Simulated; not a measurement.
# interstitial Ti in Si: molecular dynamics

Purpose: to see whether the interstitial stays in its void or moves on. The start is relaxed first. Runs: 180 steps of 2 fs under a Langevin thermostat at 1500 K; 280 steps of 2 fs at constant energy, with velocities drawn for 2100 K. The host cell (diamond) has 16 atoms; the extra atom is the last.

Method: DFT PBE+D3(BJ), plane waves, PAW, scalar-relativistic, no spin polarisation.

## 1. The structure to begin with

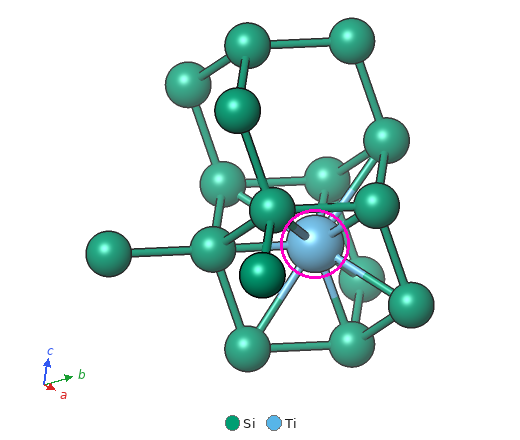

The starting structure, seen slightly off an axis (silicon teal, titanium blue). Each atom of the cell is drawn once, at one copy chosen for all pictures, so bonds across the cell's faces may be missing. Ringed: Ti17.

Coordinates:

```cif
data_structure
_symmetry_space_group_name_H-M 'P 1'
_symmetry_Int_Tables_number 1
_cell_length_a 7.6792
_cell_length_b 7.6792
_cell_length_c 7.6792
_cell_angle_alpha 60.000
_cell_angle_beta 60.000
_cell_angle_gamma 60.000
_cell_volume 320.21
loop_
_atom_site_label
_atom_site_type_symbol
_atom_site_fract_x
_atom_site_fract_y
_atom_site_fract_z
_atom_site_occupancy
Si1 Si 0.00000 0.00000 0.00000 1
Si2 Si 0.12500 0.12500 0.12500 1
Si3 Si 0.00000 0.00000 0.50000 1
Si4 Si 0.12500 0.12500 0.62500 1
Si5 Si 0.00000 0.50000 0.00000 1
Si6 Si 0.12500 0.62500 0.12500 1
Si7 Si 0.00000 0.50000 0.50000 1
Si8 Si 0.12500 0.62500 0.62500 1
Si9 Si 0.50000 0.00000 0.00000 1
Si10 Si 0.62500 0.12500 0.12500 1
Si11 Si 0.50000 0.00000 0.50000 1
Si12 Si 0.62500 0.12500 0.62500 1
Si13 Si 0.50000 0.50000 0.00000 1
Si14 Si 0.62500 0.62500 0.12500 1
Si15 Si 0.50000 0.50000 0.50000 1
Si16 Si 0.62500 0.62500 0.62500 1
Ti1 Ti 0.87790 0.36706 0.88132 1
```

## 2. Preparing the start

input.yaml reads:

```yaml
accuracy: low
crystal:
  lattice:
    - [0.0, 5.43, 5.43]
    - [5.43, 0.0, 5.43]
    - [5.43, 5.43, 0.0]
  atoms:
    - { symbol: Si, position: [0.0, 0.0, 0.0] }
    - { symbol: Si, position: [0.125, 0.125, 0.125] }
    - { symbol: Si, position: [0.0, 0.0, 0.5] }
    - { symbol: Si, position: [0.125, 0.125, 0.625] }
    - { symbol: Si, position: [0.0, 0.5, 0.0] }
    - { symbol: Si, position: [0.125, 0.625, 0.125] }
    - { symbol: Si, position: [0.0, 0.5, 0.5] }
    - { symbol: Si, position: [0.125, 0.625, 0.625] }
    - { symbol: Si, position: [0.5, 0.0, 0.0] }
    - { symbol: Si, position: [0.625, 0.125, 0.125] }
    - { symbol: Si, position: [0.5, 0.0, 0.5] }
    - { symbol: Si, position: [0.625, 0.125, 0.625] }
    - { symbol: Si, position: [0.5, 0.5, 0.0] }
    - { symbol: Si, position: [0.625, 0.625, 0.125] }
    - { symbol: Si, position: [0.5, 0.5, 0.5] }
    - { symbol: Si, position: [0.625, 0.625, 0.625] }
    - { symbol: Ti, position: [0.8778964, 0.367062, 0.8813221] }
basis:
  ecutwfc: 420.0
kpoints:
  mp_grid: { grid: [2, 2, 2] }
hamiltonian:
  xc: pbe
  dispersion: d3bj
  pseudopotentials: { kind: paw, paw: { folder: soft_1 } }
scf:
  occupations: { method: fermi_dirac, width: 0.02 }
  lower_state_search: "off"
relax:
  f_tol: 0.08
  max_steps: 25
  adjacent_minimum: "off"
```

Command:

```sh
$ dft run input.yaml --threads 1 --pin off --max-ram 3072MiB --backend cpu --events-out ev --progress --plain --runs-dir out
```

Log:

```text
Warning: RAYON_NUM_THREADS=1 ignored (pool sized by the plan → 1); use --threads N
Engine: dft, aarch64-unknown-linux-gnu
Pseudopotentials: kind: paw
Pseudopotential: Si, paw, valence charge 4, recommended cutoff 420 eV (normal), <dir>
Pseudopotential: Ti, paw, valence charge 12, recommended cutoff 420 eV (normal), <dir>
Functional definition: PBE
  parameter kappa = 0.804
  parameter beta = 0.06672455060314922
  exchange = pbe_x(kappa = kappa, mu = beta*pi^2/3)
  correlation = pbe_c(beta = beta)
Crystal: 17 atoms, lattice volume = 320.206 Å³
Basis set: ecut = 420 eV, 6231 PW (Γ), exchange–correlation on 108×108×108 points (8 copies of the dense FFT grid, shifted against one another)
Bands: 55, of which v1, the nominal top of the filled ones, is band 38 counted from 1 (37 counted from 0)
Symmetry: 1 space group operations
Space group: P1 (ITA 1), of the structure as read, at distance tolerance 6.8e-5 Å
k-points: 8
Non-local potential: Si, projectors of the file, l = 0: 2, l = 1: 2, l = 2: 1
Non-local potential: Ti, projectors of the file, l = 0: 3, l = 1: 2, l = 2: 3, l = 3: 1
PAW form: soft (Blöchl's): semilocal exchange-correlation on the pseudo side does not see the compensation charge
PAW one-centre angular grid: Si, 110 points (default); XC on 64 Gauss nodes
PAW one-centre angular grid: Ti, 590 points (default); XC on 64 Gauss nodes
Initial density: superposition of atomic densities (chi_scale 0.1, normalization cell, long waves kept (reshape's long-wave potential 0.02 eV rms))
Initial wavefunctions: pseudopotential atomic-orbital guess
Functional: x = pbe(κ = 0.804, μ = 0.2195149727645171), c = pbe(β = 0.06672455060314922)
SCF iter   1: F=—  HF=-12683.283006 eV  |F-HF|=—  |Δ(HF+E_count)|=         —  Δρ=9.99e-2  dr2=8.71e1  ethr=3.10e-3  ⟨swp⟩=7.2  Hψ=2226  notcnv=0  defer=30
preconditioner: auto → Kerker (q_TF=auto, 2.147 Å⁻¹)  [metal: Δε(μ)=0.008 eV  Ē_g=7.617 eV  σ=0.020 eV  W_gap=0.11  n_scr=58 (ndim 8)  ℏωp=17.1 eV  f_vac=0.000  D(μ)=29.35/eV (n_scr^D=338)]
SCF iter   2: F=—  HF=-12678.078431 eV  |F-HF|=—  |Δ(HF+E_count)|=    5.20e0  Δρ=4.81e-2  dr2=2.33e1  ethr=3.10e-3  ⟨swp⟩=4.4  Hψ=973  notcnv=0  defer=64
SCF iter   3: F=—  HF=-12675.676602 eV  |F-HF|=—  |Δ(HF+E_count)|=    2.40e0  Δρ=7.44e-3  dr2=4.34e-1  ethr=3.10e-3  ⟨swp⟩=4.0  Hψ=825  notcnv=0  defer=64
SCF iter   4: F=—  HF=-12675.653875 eV  |F-HF|=—  |Δ(HF+E_count)|=   2.27e-2  Δρ=2.66e-3  dr2=4.15e-2  ethr=5.70e-4  ⟨swp⟩=3.0  Hψ=577  notcnv=0  defer=58
SCF iter   5: F=—  HF=-12675.662952 eV  |F-HF|=—  |Δ(HF+E_count)|=   9.08e-3  Δρ=1.22e-3  dr2=8.44e-3  ethr=5.46e-5  ⟨swp⟩=2.5  Hψ=641  notcnv=0  defer=58
SCF iter   6: F=—  HF=-12675.663778 eV  |F-HF|=—  |Δ(HF+E_count)|=   8.26e-4  Δρ=4.11e-4  dr2=9.42e-4  ethr=1.11e-5  ⟨swp⟩=2.8  Hψ=720  notcnv=0  defer=58
SCF iter   7: F=—  HF=-12675.664024 eV  |F-HF|=—  |Δ(HF+E_count)|=   2.46e-4  Δρ=1.56e-4  dr2=9.46e-5  ethr=1.24e-6  ⟨swp⟩=2.0  Hψ=619  notcnv=0  defer=58
SCF iter   8: F=-12675.664027 eV  HF=-12675.664027 eV  |F-HF|=7.91e-10  |Δ(HF+E_count)|=   3.26e-6  Δρ=3.30e-5  dr2=8.19e-6  ethr=1.24e-7  ⟨swp⟩=4.0  Hψ=1288  notcnv=0
SCF 1 converged in 8 iterations: F = -12675.664027 eV  dr2 = 8.19e-6
relax step   1: F+E_penalty+E_count = -12675.66402724 eV  Δ(F+E_penalty+E_count) = +0.000e0 eV  max|allowed force component| = 1.300e0 eV/Å  Δτ_max = 0.0000 Å  (8 SCF iters, dr2 threshold 1.00e-4 eV, accepted)
Initial density: handed on by an earlier stage of this run
Initial wavefunctions: those handed on with the density
iter 1 solved again at ethr=1.21e-3 eV; its pass at ethr=3.10e-3 eV (dr2=9.20e-1 eV) is discarded
SCF iter   1: F=—  HF=-12676.133989 eV  |F-HF|=—  |Δ(HF+E_count)|=         —  Δρ=9.38e-3  dr2=9.16e-1  ethr=1.21e-3  ⟨swp⟩=1.0  Hψ=1601  notcnv=0  defer=58
preconditioner: auto → Resta (q_TF=auto, 2.147 Å⁻¹)  ε∞=6.0  [insulator: Δε(μ)=0.083 eV  Ē_g=7.637 eV  σ=0.020 eV  W_gap=0.74  n_scr=58 (ndim 8)  ℏωp=17.1 eV  f_vac=0.000  D(μ)=14.48/eV (n_scr^D=136)  ε∞_Penn≈6.0]
SCF iter   2: F=—  HF=-12676.053700 eV  |F-HF|=—  |Δ(HF+E_count)|=   8.03e-2  Δρ=3.99e-3  dr2=1.56e-1  ethr=1.21e-3  ⟨swp⟩=2.0  Hψ=442  notcnv=0  defer=58
SCF iter   3: F=—  HF=-12676.037839 eV  |F-HF|=—  |Δ(HF+E_count)|=   1.59e-2  Δρ=4.58e-4  dr2=7.29e-4  ethr=2.06e-4  ⟨swp⟩=2.8  Hψ=505  notcnv=0  defer=59
SCF iter   4: F=—  HF=-12676.038027 eV  |F-HF|=—  |Δ(HF+E_count)|=   1.87e-4  Δρ=1.66e-4  dr2=1.55e-4  ethr=9.59e-7  ⟨swp⟩=2.1  Hψ=741  notcnv=0  defer=79
iter 5 did not close the SCF: its close was put off for the readings that it lacked (scf_convergence_deferred on its scf_iter line)
SCF iter   5: F=-12676.038029 eV  HF=-12676.038028 eV  |F-HF|=2.10e-7  |Δ(HF+E_count)|=   1.71e-6  Δρ=3.79e-5  dr2=8.97e-6  ethr=2.04e-7  ⟨swp⟩=2.0  Hψ=429  notcnv=0  defer=79
SCF iter   6: F=-12676.038031 eV  HF=-12676.038031 eV  |F-HF|=4.42e-8  |Δ(HF+E_count)|=   2.79e-6  Δρ=1.12e-5  dr2=5.63e-7  ethr=1.18e-8  ⟨swp⟩=2.0  Hψ=1248  notcnv=0
SCF 2 converged in 6 iterations: F = -12676.038031 eV  dr2 = 5.63e-7
relax step   2: F+E_penalty+E_count = -12676.03803105 eV  Δ(F+E_penalty+E_count) = -3.740e-1 eV  max|allowed force component| = 3.825e-1 eV/Å  Δτ_max = 0.0580 Å  (6 SCF iters, dr2 threshold 1.00e-4 eV, accepted)
SCF iter   1: F=—  HF=-12676.071714 eV  |F-HF|=—  |Δ(HF+E_count)|=         —  Δρ=2.76e-3  dr2=8.14e-2  ethr=1.41e-3  ⟨swp⟩=3.1  Hψ=722  notcnv=0  defer=58
preconditioner: auto → Resta (q_TF=auto, 2.147 Å⁻¹)  ε∞=6.1  [insulator: Δε(μ)=0.066 eV  Ē_g=7.602 eV  σ=0.020 eV  W_gap=0.67  n_scr=58 (ndim 8)  ℏωp=17.1 eV  f_vac=0.000  D(μ)=18.97/eV (n_scr^D=180)  ε∞_Penn≈6.1]
SCF iter   2: F=—  HF=-12676.066018 eV  |F-HF|=—  |Δ(HF+E_count)|=   5.70e-3  Δρ=1.24e-3  dr2=1.56e-2  ethr=1.07e-4  ⟨swp⟩=1.9  Hψ=547  notcnv=0  defer=61
SCF iter   3: F=—  HF=-12676.064398 eV  |F-HF|=—  |Δ(HF+E_count)|=   1.62e-3  Δρ=1.25e-4  dr2=1.49e-4  ethr=2.05e-5  ⟨swp⟩=2.4  Hψ=616  notcnv=0  defer=64
SCF iter   4: F=—  HF=-12676.064274 eV  |F-HF|=—  |Δ(HF+E_count)|=   1.24e-4  Δρ=4.47e-5  dr2=1.32e-5  ethr=1.96e-7  ⟨swp⟩=2.0  Hψ=592  notcnv=0  defer=64
iter 5 did not close the SCF: its close was put off for the readings that it lacked (scf_convergence_deferred on its scf_iter line)
SCF iter   5: F=-12676.064273 eV  HF=-12676.064274 eV  |F-HF|=6.36e-7  |Δ(HF+E_count)|=   6.48e-7  Δρ=1.28e-5  dr2=1.11e-6  ethr=1.74e-8  ⟨swp⟩=2.0  Hψ=634  notcnv=0  defer=64
SCF iter   6: F=-12676.064274 eV  HF=-12676.064274 eV  |F-HF|=4.14e-9  |Δ(HF+E_count)|=   6.22e-9  Δρ=3.13e-6  dr2=4.46e-8  ethr=1.47e-9  ⟨swp⟩=2.1  Hψ=1269  notcnv=0
SCF 3 converged in 6 iterations: F = -12676.064274 eV  dr2 = 4.46e-8
relax step   3: F+E_penalty+E_count = -12676.06427356 eV  Δ(F+E_penalty+E_count) = -2.624e-2 eV  max|allowed force component| = 5.474e-2 eV/Å  Δτ_max = 0.0216 Å  (6 SCF iters, dr2 threshold 9.14e-6 eV, accepted)
iter 1 solved again at ethr=5.46e-11 eV; its pass at ethr=3.10e-3 eV (dr2=4.15e-8 eV) is discarded
SCF iter   1: F=—  HF=-12676.064339 eV  |F-HF|=—  |Δ(HF+E_count)|=         —  Δρ=3.17e-6  dr2=4.15e-8  ethr=5.46e-11  ⟨swp⟩=1.8  Hψ=1100  notcnv=0  defer=58
preconditioner: auto → Resta (q_TF=auto, 2.147 Å⁻¹)  ε∞=6.1  [insulator: Δε(μ)=0.059 eV  Ē_g=7.594 eV  σ=0.020 eV  W_gap=0.63  n_scr=58 (ndim 8)  ℏωp=17.1 eV  f_vac=0.000  D(μ)=20.71/eV (n_scr^D=180)  ε∞_Penn≈6.1]
iter 2 did not close the SCF: its close was put off for the readings that it lacked (scf_convergence_deferred on its scf_iter line)
SCF iter   2: F=-12676.064274 eV  HF=-12676.064274 eV  |F-HF|=4.53e-9  |Δ(HF+E_count)|=   6.53e-5  Δρ=1.65e-6  dr2=1.51e-8  ethr=5.46e-11  ⟨swp⟩=2.0  Hψ=655  notcnv=0  defer=58
iter 3 did not close the SCF: its close was put off for the readings that it lacked (scf_convergence_deferred on its scf_iter line)
SCF iter   3: F=-12676.064274 eV  HF=-12676.064274 eV  |F-HF|=1.28e-9  |Δ(HF+E_count)|=   7.12e-9  Δρ=6.27e-7  dr2=2.27e-9  ethr=1.98e-11  ⟨swp⟩=2.0  Hψ=583  notcnv=0  defer=58
iter 4 did not close the SCF: its close was put off for the readings that it lacked (scf_convergence_deferred on its scf_iter line)
SCF iter   4: F=-12676.064274 eV  HF=-12676.064274 eV  |F-HF|=9.64e-11  |Δ(HF+E_count)|=   1.70e-9  Δρ=1.65e-7  dr2=1.06e-10  ethr=2.99e-12  ⟨swp⟩=2.0  Hψ=629  notcnv=0  defer=58
iter 5 did not close the SCF: its close was put off for the readings that it lacked (scf_convergence_deferred on its scf_iter line)
SCF iter   5: F=-12676.064274 eV  HF=-12676.064274 eV  |F-HF|=0.00e0  |Δ(HF+E_count)|=  1.26e-10  Δρ=3.80e-8  dr2=4.90e-12  ethr=1.00e-12  ⟨swp⟩=2.0  Hψ=414  notcnv=0  defer=58
SCF iter   6: F=-12676.064274 eV  HF=-12676.064274 eV  |F-HF|=0.00e0  |Δ(HF+E_count)|=  1.82e-12  Δρ=1.11e-8  dr2=3.91e-13  ethr=1.00e-12  ⟨swp⟩=1.0  Hψ=854  notcnv=0
SCF 4 converged in 6 iterations: F = -12676.064274 eV  dr2 = 3.91e-13
relax step   4: F+E_penalty+E_count = -12676.06427358 eV  Δ(F+E_penalty+E_count) = -1.743e-8 eV  max|allowed force component| = 5.475e-2 eV/Å  Δτ_max = 0.0000 Å  (6 SCF iters, accepted)
SCF converged after 6 iterations
Free energy (F): -12676.064274 eV
Harris-Foulkes:  -12676.064274 eV  (|F-HF|=0.00e0)
Internal energy: -12676.037679 eV  (E = F + TS)
E sigma→0 (E₀):  -12676.050976 eV
Entropy (-TS):   -0.026595 eV (-1.564 meV/atom)
Fermi energy:    7.596177 eV
--- Per-component energies (eV) ---
  E_band       = -107.492617
  E_kinetic    = 946.283779
  E_local      = -2115.909953  (includes V_loc(G=0)·N_el)
  E_nonlocal   = 427.022314
  E_hartree    = 875.908268
  E_xc         = -1023.408244
  E_vxc        = -915.016213  (∫ρ·V_xc dr)
  E_paw        = -9229.296141  (= ΣΔE_a)
  E_vpaw       = -201.689595  (= ΣTr[D̂ρ^β])
  E_aug_tail   = 0.000519  (compensation charges beyond the density's cutoff)
  E_ewald      = -2550.799099
  E_disp       = -5.839122  (pairwise vdW)
  E_smearing   = -0.026595  (= −TS)
  E_closure    = 0.000000  (closes the sum)
  Σ components = -12676.064274   (vs F -12676.064274, Δ=0.00e0)
--- Forces (eV/Å), atoms counted from 1 ---
  atom   1  Si    -0.03505650     0.03745010    -0.03594483
  atom   2  Si     0.00069853    -0.05244068     0.00006161
  atom   3  Si     0.03440587    -0.03492402    -0.03251308
  atom   4  Si     0.05194757     0.00051872     0.00042827
  atom   5  Si     0.03579315     0.03703314     0.03541124
  atom   6  Si    -0.00026240    -0.00027232    -0.00009070
  atom   7  Si    -0.03655193    -0.03755608     0.03755710
  atom   8  Si    -0.00177619     0.00248834    -0.05399104
  atom   9  Si    -0.03208474    -0.03436138     0.03393887
  atom  10  Si     0.00101936     0.00054073     0.05250619
  atom  11  Si     0.03476238     0.03251575     0.03484948
  atom  12  Si    -0.00054611    -0.00444488     0.00197731
  atom  13  Si     0.03681123    -0.03638485    -0.03645652
  atom  14  Si    -0.05474915     0.00247219    -0.00224877
  atom  15  Si    -0.03267171     0.03226809    -0.03259241
  atom  16  Si    -0.00148624     0.05346488    -0.00195234
  atom  17  Ti    -0.00025313     0.00163224    -0.00094044
  max |Σ_I F_I| component: 3.40e-8 eV/Å
--- Relaxed structure (4 steps of the walk, 4 accepted, 0 SCFs on fresh bases) ---
  F+E_penalty+E_count = -12676.06427358 eV   max|allowed force component| = 5.475e-2 eV/Å
  atoms:
    - { symbol: Si, position: [0.003990714396722358, -0.011984140907543926, 0.004097359686607116] }
    - { symbol: Si, position: [0.128787393264236, 0.12106664227210495, 0.12895627864086082] }
    - { symbol: Si, position: [-0.003645237571542907, 0.000738548785986544, 0.5016383979845858] }
    - { symbol: Si, position: [0.12891125505048145, 0.12095425567896341, 0.6215138743318934] }
    - { symbol: Si, position: [0.0041356491904329384, 0.5036038833183534, 0.004310878231150561] }
    - { symbol: Si, position: [0.12496964209144212, 0.624954143464107, 0.12530137551816234] }
    - { symbol: Si, position: [0.004228821095633661, 0.5034022385708004, 0.48845239968167403] }
    - { symbol: Si, position: [0.12896456216779179, 0.6280791304391009, 0.6216944749340241] }
    - { symbol: Si, position: [0.5014577069709616, 0.0007482359702247199, -0.003453446132279242] }
    - { symbol: Si, position: [0.6213350441607666, 0.12101833089728808, 0.12905303193392925] }
    - { symbol: Si, position: [0.5015609004274899, 0.0007273622203076702, 0.5017205950723669] }
    - { symbol: Si, position: [0.6253433937747259, 0.1241434165896188, 0.625559321918219] }
    - { symbol: Si, position: [0.48814896869600904, 0.5034961238415727, 0.004419620028411897] }
    - { symbol: Si, position: [0.6214771069035332, 0.62808926578264, 0.12914976463693528] }
    - { symbol: Si, position: [0.501635811680415, 0.49520621522025265, 0.5018309667675626] }
    - { symbol: Si, position: [0.6215290034510843, 0.628057828803585, 0.621766490534189] }
    - { symbol: Ti, position: [0.8750656642498179, 0.3747605190526383, 0.8753107162317081] }
```

Run time: 26 s. Hardware: 1 thread of Arm Neoverse V1, shared host; peak memory 0.55 GiB.

Step by step:

| step | energy from step 1 (eV/cell) | largest force component (eV/Å) |
| --- | --- | --- |
| 1 | 0.0000 | 1.2996 |
| 2 | -0.3740 | 0.3825 |
| 3 | -0.4002 | 0.0547 |
| 4 | -0.4002 | 0.0547 |

Step 1 is the start. Step 4 solves the same geometry again.

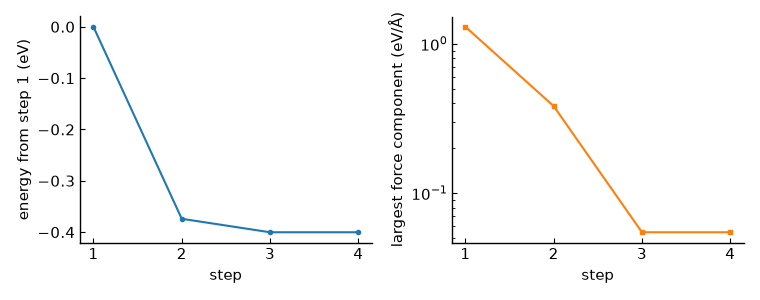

Energy and largest force along the relaxation.

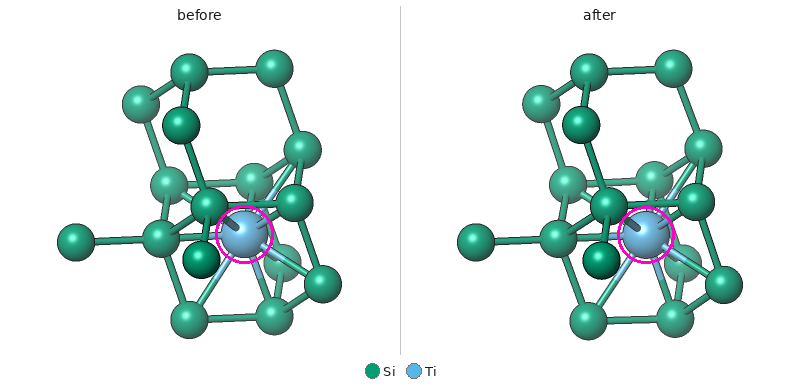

The structure before (left) and after (right), drawn at the same scale. Each atom of the cell is drawn once, at one copy chosen for all pictures, so bonds across the cell's faces may be missing.

The largest move, 0.08 Å, is shared by several atoms, Si5 among them.

## 3. Run 1

180 steps of 2 fs under a Langevin thermostat at 1500 K, from the relaxed start.

input.yaml reads:

```yaml
accuracy: low
crystal:
  lattice:
    - [0.0, 5.43, 5.43]
    - [5.43, 0.0, 5.43]
    - [5.43, 5.43, 0.0]
  atoms:
    - { symbol: Si, position: [0.00399071, -0.01198414, 0.00409736] }
    - { symbol: Si, position: [0.12878739, 0.12106664, 0.12895628] }
    - { symbol: Si, position: [-0.00364524, 0.00073855, 0.5016384] }
    - { symbol: Si, position: [0.12891126, 0.12095426, 0.62151387] }
    - { symbol: Si, position: [0.00413565, 0.50360388, 0.00431088] }
    - { symbol: Si, position: [0.12496964, 0.62495414, 0.12530138] }
    - { symbol: Si, position: [0.00422882, 0.50340224, 0.4884524] }
    - { symbol: Si, position: [0.12896456, 0.62807913, 0.62169447] }
    - { symbol: Si, position: [0.50145771, 0.00074824, -0.00345345] }
    - { symbol: Si, position: [0.62133504, 0.12101833, 0.12905303] }
    - { symbol: Si, position: [0.5015609, 0.00072736, 0.5017206] }
    - { symbol: Si, position: [0.62534339, 0.12414342, 0.62555932] }
    - { symbol: Si, position: [0.48814897, 0.50349612, 0.00441962] }
    - { symbol: Si, position: [0.62147711, 0.62808927, 0.12914976] }
    - { symbol: Si, position: [0.50163581, 0.49520622, 0.50183097] }
    - { symbol: Si, position: [0.621529, 0.62805783, 0.62176649] }
    - { symbol: Ti, position: [0.87506566, 0.37476052, 0.87531072] }
basis:
  ecutwfc: 420.0
kpoints:
  mp_grid: { grid: [2, 2, 2] }
hamiltonian:
  xc: pbe
  dispersion: d3bj
  pseudopotentials: { kind: paw, paw: { folder: soft_1 } }
scf:
  occupations: { method: fermi_dirac, width: 0.02 }
  lower_state_search: "off"
md:
  timestep: 2
  n_steps: 180
  ensemble: nvt_langevin
  temperature: 1500.0
  initial_velocities: maxwell_boltzmann
  seed: 603267
  friction: 0.02
```

Command:

```sh
$ dft run input.yaml --threads 1 --pin off --max-ram 3072MiB --backend cpu --events-out ev --progress --plain --runs-dir out
```

Log, cut to the lines that bear on the results:

```text
Warning: md: disabling space-group detection — thermal motion breaks the input geometry's symmetry, so no spatial operation reduces the k-mesh or symmetrises the density; time reversal is kept, so that k and −k are solved as one point where they differ and the mesh holds both, and exact [...]
Warning: RAYON_NUM_THREADS=1 ignored (pool sized by the plan → 1); use --threads N
[...]
Pseudopotentials: kind: paw
Pseudopotential: Si, paw, valence charge 4, recommended cutoff 420 eV (normal), <dir>
Pseudopotential: Ti, paw, valence charge 12, recommended cutoff 420 eV (normal), <dir>
Functional definition: PBE
[...]
md step     3: t =     6.00 fs  T =  1504.4 K  F+E_penalty+E_count = -12675.61922113 eV  E_kin = 3.305822 eV  (8 SCF iters, 3 dispersion substeps)
[...]
md step     6: t =    12.00 fs  T =  1145.4 K  F+E_penalty+E_count = -12674.50228914 eV  E_kin = 2.517025 eV  (6 SCF iters, 3 dispersion substeps)
[...]
md step     9: t =    18.00 fs  T =  1041.3 K  F+E_penalty+E_count = -12673.83133438 eV  E_kin = 2.288268 eV  (6 SCF iters, 3 dispersion substeps)
md step    10: t =    20.00 fs  T =   907.8 K  F+E_penalty+E_count = -12673.74853816 eV  E_kin = 1.994781 eV  (7 SCF iters, 3 dispersion substeps)
md step    11: t =    22.00 fs  T =  1004.1 K  F+E_penalty+E_count = -12673.69655249 eV  E_kin = 2.206349 eV  (6 SCF iters, 3 dispersion substeps)
```

## 4. The log goes on: dynamics from the start

The log, continued, cut to the lines that bear on the results:

```text
md step    12: t =    24.00 fs  T =  1041.2 K  F+E_penalty+E_count = -12673.62699477 eV  E_kin = 2.288060 eV  (5 SCF iters, 3 dispersion substeps)
[...]
md step    19: t =    38.00 fs  T =  1243.3 K  F+E_penalty+E_count = -12673.57450724 eV  E_kin = 2.731990 eV  (6 SCF iters, 3 dispersion substeps)
[...]
md step    26: t =    52.00 fs  T =  1460.9 K  F+E_penalty+E_count = -12673.67381668 eV  E_kin = 3.210274 eV  (5 SCF iters, 3 dispersion substeps)
[...]
WARN: dispersion: an atom stands within reach of a switch of its C6 between two reference coordination numbers of its element: through that C6 alone, e
[...]
  atom   3  Si     0.56791298    -1.53977623     0.33440291
  atom   4  Si    -1.00815292    -0.09120964    -1.47714034
  atom   5  Si    -1.38737337     0.40497727    -1.46682312
  atom   6  Si     0.62657336    -0.30783654     0.61323322
  atom   7  Si     0.76445797    -0.17785824     1.32029585
  atom   8  Si    -1.21759709     0.32492184     0.28120802
[...]
--- Band table (eV; the first three rows and the last of 8) ---
[...]
--- MD trajectory: 180 steps, t = 0.0 → 360.0 fs ---
  final state: T = 1485.2 K   F+E_penalty+E_count = -12669.79311924 eV   E_kin = 3.263651 eV
```

Wall time 18 min (1 thread of Arm Neoverse V1, shared host); peak memory 0.64 GiB.

(Part 1 of 3 ends here.)
